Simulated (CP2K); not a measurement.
# C 1s spectrum of 2-mercaptothiophene

2-mercaptothiophene (C₄H₄S₂) as a free molecule: its C 1s excitations, computed by linear-response time-dependent DFT in CP2K (PBE with 45 % exact exchange, aug-cc-pVDZ basis) at a relaxed geometry; the core level is corrected by the GW2X method. Each line is drawn as a Gaussian of 0.5 eV full width. Dashed lines mark the ionisation thresholds.

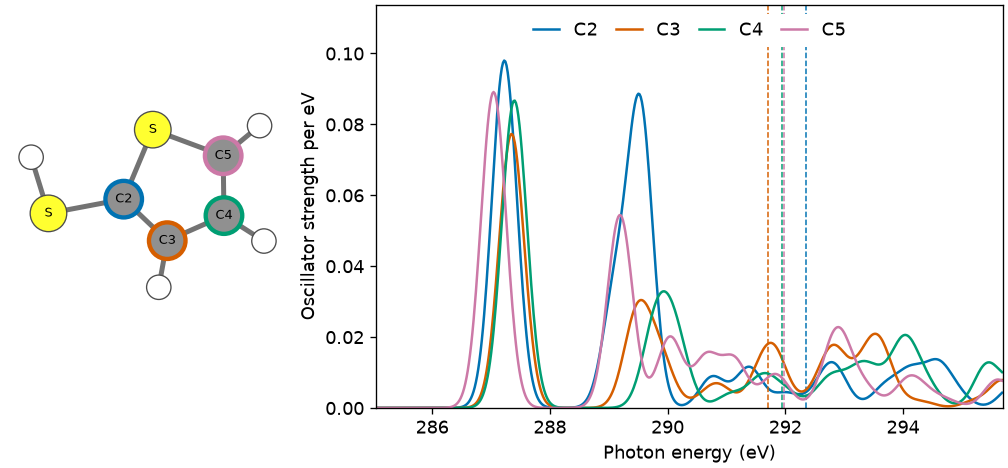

The first maxima lie at 287.0 eV for C5 (bonded to C, S and H), 287.2 eV for C2 (bonded to C and two S), 287.3 eV for C3 (bonded to two C and H) and 287.4 eV for C4 (bonded to two C and H). The level of C2 is the deepest: its ionisation energy, 292.4 eV, exceeds that of C3 by 0.6 eV. C 1s lines computed in this way lie anywhere from about right to 2.5 eV too high, depending on the molecule; vibrations are left out. Above the threshold the continuum is cut into single lines by the finite basis, so their positions mean little.

Cost of the run (CP2K, core-level spectrum, PBEh(45%), all-electron, C4H4S2, 10 atoms, basis aug-cc-pVDZ): 47 s of wall time on 2 threads of Arm Neoverse V1, shared host.
